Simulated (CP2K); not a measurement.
# Pyrazole: bond lengths and angles

Pyrazole (C₃H₄N₂), its geometry optimised with PBE in CP2K. Hydrogen atoms carry no label.

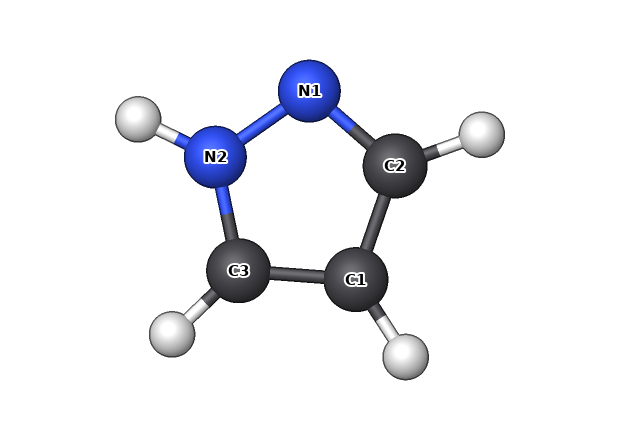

All atoms other than hydrogen lie in one plane, to within 0.01 Å. Among the bonds without hydrogen the shortest is a C–N bond with 1.342 Å, the longest a C–C bond with 1.414 Å.

```
 bond  length (Å)
C1–C2       1.414
C1–C3       1.387
C2–N1       1.342
N1–N2       1.353
N2–C3       1.364
```

| angle | degrees |
| --- | --- |
| C2–C1–C3 | 104.7 |
| C1–C2–N1 | 112.0 |
| C2–N1–N2 | 103.9 |
| N1–N2–C3 | 113.4 |
| C1–C3–N2 | 106.0 |

Cost of the run (CP2K, relaxation, PBE, C3H4N2, 9 atoms, basis TZV2P-MOLOPT): 2.3 min of wall time on 4 threads of Arm Neoverse V2, shared host.
